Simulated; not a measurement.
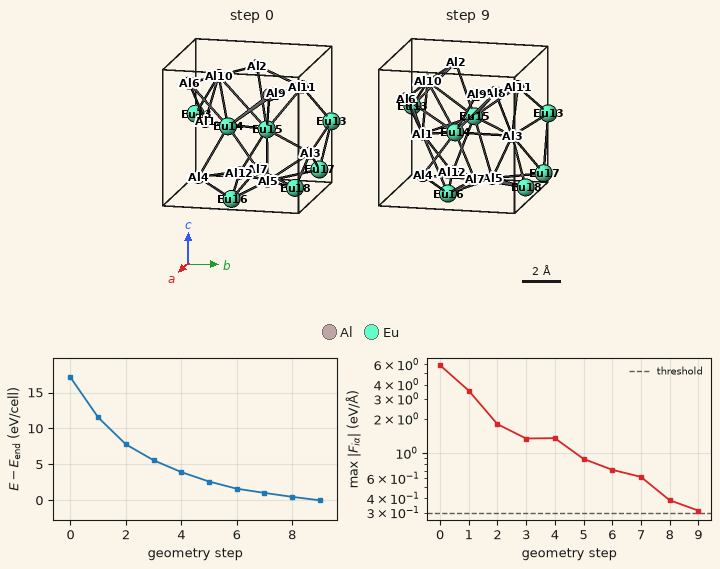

First and last geometry of a relaxation of an amorphous cell of composition EuAl2 (coarse preliminary run), with the history of the run. A ball-and-stick model of the cell of the calculation, seen slightly off an axis.

All numbers below come from DFT PBEsol, scalar-relativistic, plane waves, PAW. Settings: plane-wave cutoff 420 eV; k-point mesh 1 × 1 × 1; occupations gaussian; smearing width 0.1 eV; collinear spin; atoms relaxed in a fixed cell; force threshold 0.3 eV/Å; at most 10 steps.

What do the curves and the structures tell?

The relaxation stopped without meeting its thresholds, so the last structure isn't shown to be converged. It used up its limit of 10 steps. The energy falls by 17.103 eV per cell of the calculation in 9 geometry steps. Largest force component: 5.9 eV/Å at the start, 0.31 eV/Å at the end. Al3 moves most: 1.20 Å roughly along [1 −2 3]. Largest moves by element: Al 1.20 Å, Eu 1.13 Å. The cell doesn't change. Some distances before and after: Al3–Eu14 5.017 → 3.445 Å, Al12–Eu18 5.249 → 3.941 Å, Al3–Al8 4.287 → 3.003 Å, Al2–Al11 3.116 → 4.364 Å. New bonds form, among them: Al4–Eu15 (4.28 → 3.05 Å), Eu16–Eu18 (4.02 → 3.21 Å). Among the angles between lasting bonds that change: Al9–Al11–Eu15 124.3° → 74.1°, Al1–Al3–Eu17 121.2° → 71.8°, Eu13–Al3–Eu18 170.8° → 121.7°.

| step | E − E(0), meV/atom | largest force component, eV/Å |
| --- | --- | --- |
| 0 | 0.00 | 5.9208 |
| 1 | -309.52 | 3.5390 |
| 2 | -517.58 | 1.7961 |
| 3 | -640.57 | 1.3421 |
| 4 | -732.03 | 1.3524 |
| 5 | -804.84 | 0.8891 |
| 6 | -860.35 | 0.7127 |
| 7 | -892.77 | 0.6178 |
| 8 | -923.36 | 0.3854 |
| 9 | -950.16 | 0.3125 |

Limits of the set-up: the k-point mesh is coarse for a cell with partly filled bands; the periodic images lie only 7.4 Å apart, so the values are limited by the cell's size; 4f states are treated without a Hubbard U.

Time and hardware: the PBEsol relaxation behind this (18 atoms in its input) lasted 20 s of wall time on 8 threads of Intel Xeon 6975P-C (Granite Rapids), with a peak memory of 0.7 GiB. The command was `dft run input.yaml --threads 8 --pin off --max-ram 14336MiB --backend cpu --events-out ev --progress --plain --runs-dir out`. The host was shared, and the program was a development build.
